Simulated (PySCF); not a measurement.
C₇H₁₀N₂OSi (SMILES O=Cc1cc([SiH3])nn1C1CC1)

```xyz
21

O    -1.2976   -2.7278    1.5300
C    -0.1506   -2.5144    1.2065
C     0.3620   -1.3363    0.5560
C     1.6748   -1.0636    0.1704
C     1.6443    0.2046   -0.4129
Si    3.0317    1.2183   -1.1654
N     0.3927    0.6711   -0.3830
N    -0.3625   -0.2376    0.1884
C    -1.7544   -0.0246    0.3663
C    -2.4930    0.7361   -0.6984
C    -2.2262    1.3779    0.6250
H     0.6422   -3.2624    1.4014
H     2.5273   -1.6995    0.2980
H     4.1868    1.1261   -0.2672
H     2.5776    2.5980   -1.3080
H     3.3869    0.6447   -2.4673
H    -2.2328   -0.8556    0.8648
H    -1.9115    1.0779   -1.5404
H    -3.4964    0.4221   -0.9397
H    -1.4674    2.1442    0.6588
H    -3.0427    1.5174    1.3160
```

Geometry: GFN2-xTB.

The calculation used PBE0/pcSseg-1, SCF density, gas phase, non-relativistic (PySCF 2.14.0).

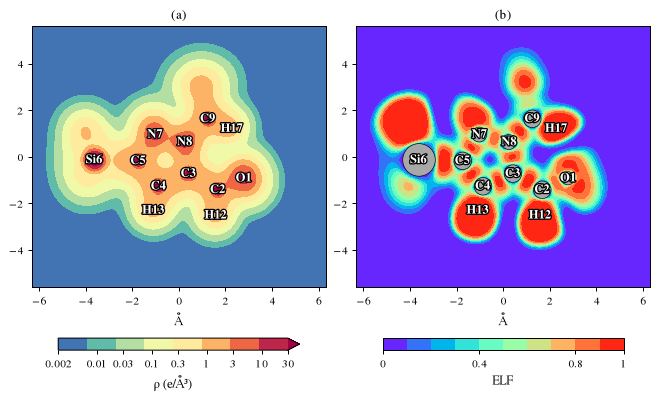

Figure 1. (a) total electron density; (b) electron localisation function on the plane of atoms C2, C3 and N8. Grey discs cover the atomic cores in the ELF map.

Question: Interpret the plot.

Answer:
- The plane passes through O, C, Si, N and H nuclei.
- C–O (1.21 Å): the density is about 3.3 e/Å³ at the midpoint; the ELF peaks at about 0.85 between the atoms: a multiple bond.
- N–N (1.31 Å): ρ at the midpoint is about 2.7 e/Å³; the ELF peaks at about 0.90 between the atoms: localised, covalent bonding.
- C–N (1.34 Å): ρ at the midpoint is about 2.5 e/Å³; the ELF peaks at about 0.90 between the atoms: localised, covalent bonding.
- C–C (1.40 Å): ρ is about 2.1 e/Å³ halfway; the ELF peaks at about 0.95 between the atoms (a covalent bond).
- C–Si (1.88 Å): the density is about 0.94 e/Å³ at the midpoint; the ELF peaks at about 1 between the atoms (a shared electron pair).
- The ELF also peaks beside O1 and N7, away from the bonds: lone-pair regions.

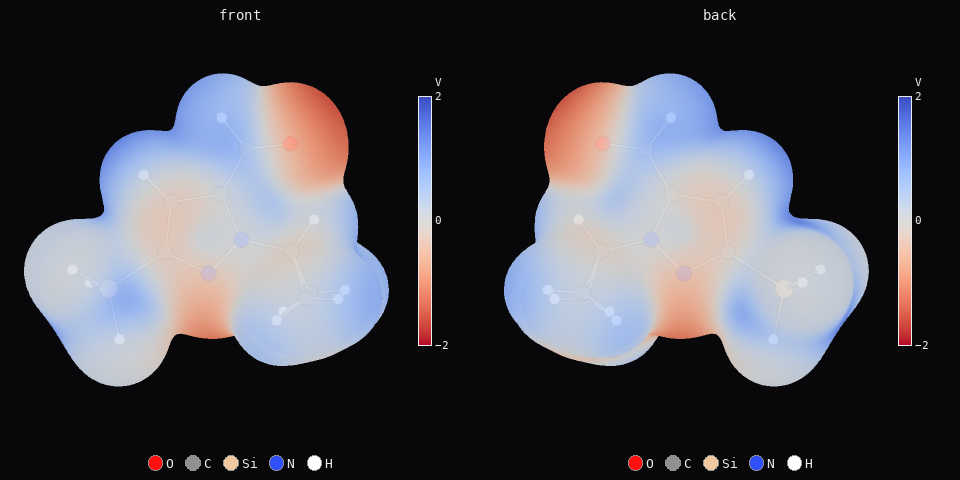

Figure 2. The electrostatic potential painted on the density surface at 0.002 e/bohr³, seen from the front and from behind; the colour scale runs from red (negative) to blue (positive).

Question: Describe the electrostatic potential map.

Answer: The most negative region (about −1.5 V) lies over O1, the most positive (about +1.3 V) over Si6 and H13. O1 is a likely acceptor of a hydrogen bond.

Run time: the PBE0/pcSseg-1 NMR shielding run behind this (21 atoms in its input) took 59 s of wall time on one thread of Arm Neoverse V2, with a peak memory of 1.1 GiB. The host was shared with other jobs, which can slow a run.
